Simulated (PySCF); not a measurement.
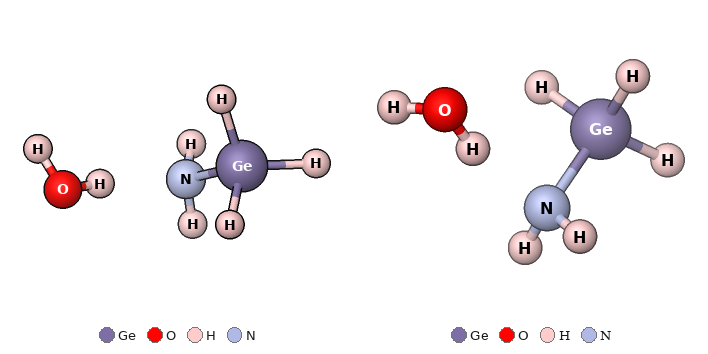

The picture comes from a calculation with PySCF.

The same structure drawn twice, from different directions.

Q: Give the formula.

A: GeH₇NO, 10 atoms: 1 germanium, 7 hydrogen, 1 nitrogen and 1 oxygen. Judged by distances it falls into 2 fragments: GeH5N, H2O.

Q: Count the bonded pairs by element.

A: 3 Ge–H, 2 O–H, 2 N–H, 1 Ge–N. Sticks follow a distance rule.

The PBE0-D4/def2-TZVP run behind this (10 atoms in its input) took 4.5 min (wall time) on 4 threads of Arm Neoverse V1. The host was shared, so the time is rough.
